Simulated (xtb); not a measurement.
# Energy and gradient calculation of C2H5AlO

The run: energy and gradient calculation of C2H5AlO, SMILES C=[CH][AlH][OH]. Method and program: GFN0-xTB (xtb 6.7.1).

The geometry was optimised with GFN2-xTB.

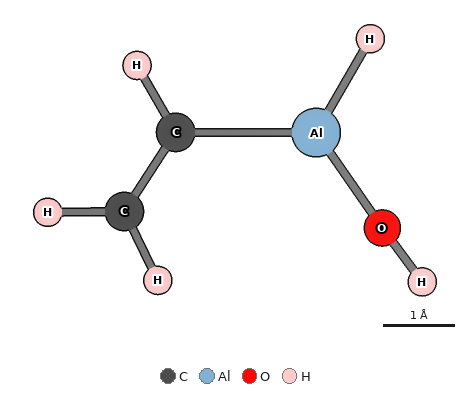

*The structure (ball-and-stick view, seen on its broad side). Sticks mark near contacts.*

### Input (geom.xyz)
```
9

C      0.314190     1.292260    -1.009730
C      0.627510     0.005580    -0.868480
Al    -0.069970    -1.118240     0.613950
O     -1.087670    -0.594590     1.789240
H      0.686880     1.915170    -1.814230
H     -0.345540     1.787790    -0.309880
H      1.300190    -0.425670    -1.611570
H      0.339180    -2.590110     0.715200
H     -1.676270    -0.318580     2.478400
```

### File xcontrol
```
$chrg 0
$spin 0
$end
```

Launch command:
```bash
xtb geom.xyz -I xcontrol --gfn 0 --grad | tee out.txt
```

### Log
```
* xtb version 6.7.1
   ID    Z sym.   atoms
    1    6 C      1, 2
    2   13 Al     3
    3    8 O      4
    4    1 H      5-9

           -------------------------------------------------
          |                Calculation Setup                |
           -------------------------------------------------

          program call               : xtb geom.xyz -I xcontrol --gfn 0 --grad
          coordinate file            : geom.xyz
          omp threads                :                     1

           -------------------------------------------------
          |                 G F N 0 - x T B                 |
           -------------------------------------------------

      * Hamiltonian:
        H0-scaling (s, p, d)           2.000000    2.486800    2.270000
        zeta-weighting                 1.000000
      * Dispersion:
        s8                             2.850000
        a1                             0.800000
        a2                             4.600000
        s9                             0.000000
      * Repulsion:
        kExp                           1.500000
        rExp                           1.000000
      * Coulomb:
        alpha                          0.000000
        third order                    atomic
        anisotropic                    false
      * Polar bond correction:
        rad-shift                      0.053700
        strength                      -0.012900
        en-exp                         3.484700
        en-scale                       0.509700

          ...................................................
          :                      SETUP                      :
          :.................................................:
          :  # basis functions                  32          :
          :  # atomic orbitals                  31          :
          :  # shells                           19          :
          :  # electrons                        22          :
          :  electronic temp.          300.0000000     K    :
          :  accuracy                    1.0000000          :
          :  -> integral cutoff          0.2500000E+02      :
          :  -> integral neglect         0.1000000E-07      :
          ...................................................
  Checking positiv definite overlap ...  done.

         #    Occupation            Energy/Eh            Energy/eV
      -------------------------------------------------------------
         1        2.0000           -0.6937641             -18.8783
       ...           ...                  ...                  ...
         5        2.0000           -0.5449243             -14.8281
         6        2.0000           -0.5135940             -13.9756
         7        2.0000           -0.5109788             -13.9044
         8        2.0000           -0.4553742             -12.3914
         9        2.0000           -0.4425013             -12.0411
        10        2.0000           -0.4397191             -11.9654
        11        2.0000           -0.4277892             -11.6407 (HOMO)
        12                         -0.2798557              -7.6153 (LUMO)
        13                         -0.2484558              -6.7608
        14                         -0.1752197              -4.7680
        15                         -0.1626869              -4.4269
        16                         -0.1528358              -4.1589
       ...                                ...                  ...
        31                          1.5594565              42.4350
      -------------------------------------------------------------
                  HL-Gap            0.1479336 Eh            4.0255 eV
             Fermi-level            0.0000000 Eh            0.0000 eV

 EHT (total)                   0 d,  0 h,  0 min,  0.001 sec
 EHT setup                      ...        0 min,  0.000 sec (  2.370%)
 Coordination number            ...        0 min,  0.000 sec (  1.244%)
 EEQ model density              ...        0 min,  0.000 sec (  1.339%)
 D4 Dispersion                  ...        0 min,  0.000 sec (  5.639%)
 Integral evaluation            ...        0 min,  0.000 sec ( 25.612%)
 Cholesky factorization         ...        0 min,  0.000 sec (  2.174%)
 Zeroth order Hamiltonian       ...        0 min,  0.000 sec ( 16.556%)
 Gradient calculation           ...        0 min,  0.001 sec ( 41.071%)

         :::::::::::::::::::::::::::::::::::::::::::::::::::::
         ::                     SUMMARY                     ::
         :::::::::::::::::::::::::::::::::::::::::::::::::::::
         :: total energy             -11.556065138124 Eh    ::
         :: gradient norm              0.022783280594 Eh/a0 ::
         :: HOMO-LUMO gap              4.025476795890 eV    ::
         ::.................................................::
         :: H0 energy                -11.623000248010 Eh    ::
         :: repulsion energy           0.153375652977 Eh    ::
         :: electrostat energy        -0.084706294763 Eh    ::
         :: -> Gsolv                   0.000000000000 Eh    ::
         ::    -> Gsasa                0.000000000000 Eh    ::
         ::    -> Gshift               0.000000000000 Eh    ::
         :: dispersion energy         -0.001734248329 Eh    ::
         :: short-range corr.         -0.000000000000 Eh    ::
         :: add. restraining           0.000000000000 Eh    ::
         :: total charge               0.000000000000 e     ::
         :::::::::::::::::::::::::::::::::::::::::::::::::::::

           -------------------------------------------------
          |                Property Printout                |
           -------------------------------------------------

    * Orbital Energies and Occupations

         #    Occupation            Energy/Eh            Energy/eV
      -------------------------------------------------------------
         1        2.0000           -0.6937641             -18.8783
         2        2.0000           -0.6383191             -17.3695
         3        2.0000           -0.5949242             -16.1887
         4        2.0000           -0.5496117             -14.9557
         5        2.0000           -0.5449243             -14.8281
         6        2.0000           -0.5135940             -13.9756
         7        2.0000           -0.5109788             -13.9044
         8        2.0000           -0.4553742             -12.3914
         9        2.0000           -0.4425013             -12.0411
        10        2.0000           -0.4397191             -11.9654
        11        2.0000           -0.4277892             -11.6407 (HOMO)
        12                         -0.2798557              -7.6153 (LUMO)
        13                         -0.2484558              -6.7608
        14                         -0.1752197              -4.7680
        15                         -0.1626869              -4.4269
        16                         -0.1528358              -4.1589
        17                         -0.1276219              -3.4728
        18                         -0.1047870              -2.8514
        19                         -0.0892037              -2.4274
        20                         -0.0756429              -2.0583
        21                         -0.0532407              -1.4488
        22                         -0.0260314              -0.7084
       ...                                ...                  ...
        31                          1.5594565              42.4350
      -------------------------------------------------------------
                  HL-Gap            0.1479336 Eh            4.0255 eV
             Fermi-level            0.0000000 Eh            0.0000 eV

     #   Z          covCN         q      C6AA      α(0)
     1   6          2.862    -0.272    37.386     9.990
     2   6          2.742    -0.209    35.386     9.709
     3  13          2.487     0.390   139.535    23.219
     4   8          1.542    -0.676    26.969     7.019
     5   1          0.925     0.139     1.466     1.893
     6   1          0.925     0.161     1.320     1.797
     7   1          0.924     0.129     1.542     1.942
     8   1          0.884    -0.016     3.371     2.874
     9   1          0.807     0.355     0.576     1.192

 Mol. C6AA /au·bohr⁶  :       1220.269986
 Mol. C8AA /au·bohr⁸  :      49819.832111
 Mol. α(0) /au        :         59.633962

Wiberg/Mayer (AO) data.
largest (>0.10) Wiberg bond orders for each atom

 ---------------------------------------------------------------------------
     #   Z sym  total        # sym  WBO       # sym  WBO       # sym  WBO
 ---------------------------------------------------------------------------
     1   6      3.981 --     2      1.948     5      0.971     6      0.968
     2   6      3.820 --     1      1.948     7      0.951     3      0.878
     3  13      3.027 --     4      1.137     2      0.878     8      0.870
     4   8      2.161 --     3      1.137     9      0.973
     5   1      0.991 --     1      0.971
     6   1      0.992 --     1      0.968
     7   1      0.997 --     2      0.951
     8   1      0.897 --     3      0.870
     9   1      0.976 --     4      0.973
 ---------------------------------------------------------------------------

Topologies differ in total number of bonds
Writing topology from bond orders to xtbtopo.mol

 dipole moment from electron density (au)
     X       Y       Z
  -0.4008   0.8185   0.1867  total (Debye):    2.364

           -------------------------------------------------
          | TOTAL ENERGY              -11.556065138124 Eh   |
          | GRADIENT NORM               0.022783280594 Eh/α |
          | HOMO-LUMO GAP               4.025476795890 eV   |
           -------------------------------------------------

------------------------------------------------------------------------
------------------------------------------------------------------------
 total:
 *  cpu-time:     0 d,  0 h,  0 min,  0.008 sec
 * ratio c/w:     1.000 speedup
 SCF:
 *  cpu-time:     0 d,  0 h,  0 min,  0.001 sec
 * ratio c/w:     0.999 speedup
```

### Standard error
```
normal termination of xtb
```

### Summary

- outcome: converged
- electrons treated: 22
- total energy: −11.556065 hartree
- dispersion energy: −0.001734 hartree
- basis functions: 32
- largest force: 0.883 eV/Å
- HOMO: −11.64 eV
- LUMO: −7.62 eV
- dipole moment: 2.36 D
- hardware: 1 thread of Arm Neoverse V2, 24 GiB of memory available, shared host
- peak memory: 0.075 GiB
